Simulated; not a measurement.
# YbHfGeBr2: what the fields show

The calculation's input:

```
crystal:
  lattice:
    - [3.9568565778, 0.0, 0.0]
    - [-1.9784282889, 3.4267383155, 0.0]
    - [0.0, 0.0, 10.8225238851]
  atoms:
    - { symbol: Yb, position: [0.6666666667, 0.3333333333, 0.4501441833] }
    - { symbol: Hf, position: [0.0, 0.0, 0.7419070352] }
    - { symbol: Ge, position: [0.3333333333, 0.6666666667, 0.6183969833] }
    - { symbol: Br, position: [0.3333333333, 0.6666666667, 0.2825553531] }
    - { symbol: Br, position: [0.6666666667, 0.3333333333, 0.9069944352] }
basis:
  ecutwfc: 420
kpoints:
  mp_grid: { grid: [12, 12, 4] }
  band_path:
    path:
      - [[0.0, 0.0, 0.0], [0.5, 0.0, 0.0], [0.33333333, 0.33333333, 0.0], [0.0, 0.0, 0.0], [0.0, 0.0, 0.5], [0.5, 0.0, 0.5], [0.33333333, 0.33333333, 0.5], [0.0, 0.0, 0.5]]
      - [[0.5, 0.0, 0.5], [0.5, 0.0, 0.0]]
      - [[0.33333333, 0.33333333, 0.5], [0.33333333, 0.33333333, 0.0]]
    npoints: 14
hamiltonian:
  xc: pbe
scf:
  occupations: { method: gaussian, width: 0.01 }
  n_extra_bands: 12
output:
  forces: true
  stress: true
  eigenvalues: true
  populations: true
  dos: { projected: true, de: 0.02, nscf_kmesh: { grid: [15, 15, 5] } }
  bader: true
  write_density: true
  write_potential: true
  elf: true
  volumetric_format: npy
```

Run with:

```sh
dft run input.yaml --threads 1 --pin off --max-ram 2560MiB --backend cpu --events-out ev --progress --plain --runs-dir out
```

Below, planes, directions and counts refer to the conventional cell (a = 3.96 Å, b = 3.96 Å, c = 10.82 Å, α = 90.00°, β = 90.00°, γ = 120.00°).

Space group P3m1; a cell that goes back to a database of computed crystals (as listed there, or changed since), not necessarily the ambient phase; a generated structure, not necessarily the stable one; computed without spin polarisation; no Hubbard U on the f states and no spin–orbit coupling.

These are results of DFT PBE, scalar-relativistic, plane waves, PAW, not measurements.

The density is the valence pseudo-density of a PAW calculation; it isn't the true density close to the nuclei.

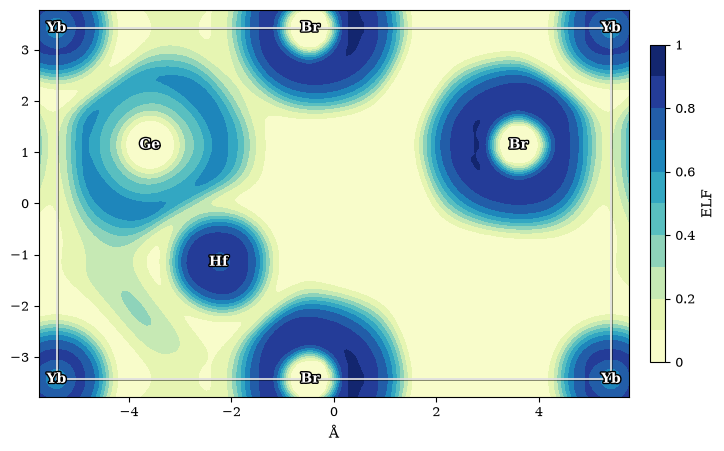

Figure 1. Electron localisation function on the (110) plane of the conventional cell.

Q: Interpret the plot.

A:
- The section cuts through Yb, Hf, Ge and Br sites.
- Hf–Ge (2.65 Å): the ELF is about 0.45 at the midpoint.
- Hf–Br (2.90 Å): the ELF is about 0.35 at the midpoint.
- Yb–Br (2.92 Å): the ELF is about 0.25 at the midpoint and 0.10 at its lowest between the atoms: no shared electron pair shows on this line.
- Yb–Ge (2.92 Å): the ELF peaks at about 0.55 in the valence shell of Ge, 1.2 Å from its nucleus, and drops to about 0.10 between the two atoms (no shared electron pair shows on this line).
- The features right at Yb and Hf lie inside the PAW spheres, where the map follows smoothed inner orbitals and isn't to be read closely.

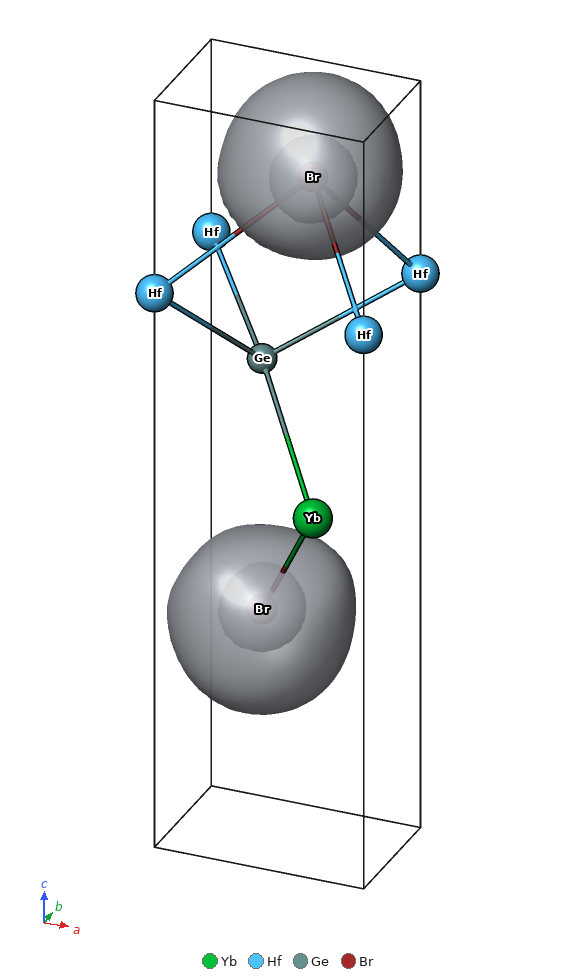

Figure 2. Isosurface of the electron localisation function at 0.7 (grey), seen slightly off an axis. Only the valence region is drawn (cores and ρ < 0.01 e/Å³ removed). Sticks mark near contacts.

Q: Where are the electrons localised?

A: At this value the surface marks out two regions wrapped around Br (the valence shell of each), counted in one cell of 5 atoms. Any copies at cell faces, edges or corners count once.

Q: Which way does charge flow, and how much by Bader's partition?

A: Electrons move from Yb and Hf towards Ge and Br. Bader charges: Yb +1.42, Hf +1.63, Ge −1.66 and Br −0.69 e.

Time and hardware: the PBE single point behind this (5 atoms in its input) took 4.5 min of wall time on one thread of Arm Neoverse V1, with a peak memory of 0.88 GiB. The host was shared with other jobs. The program was a development build.
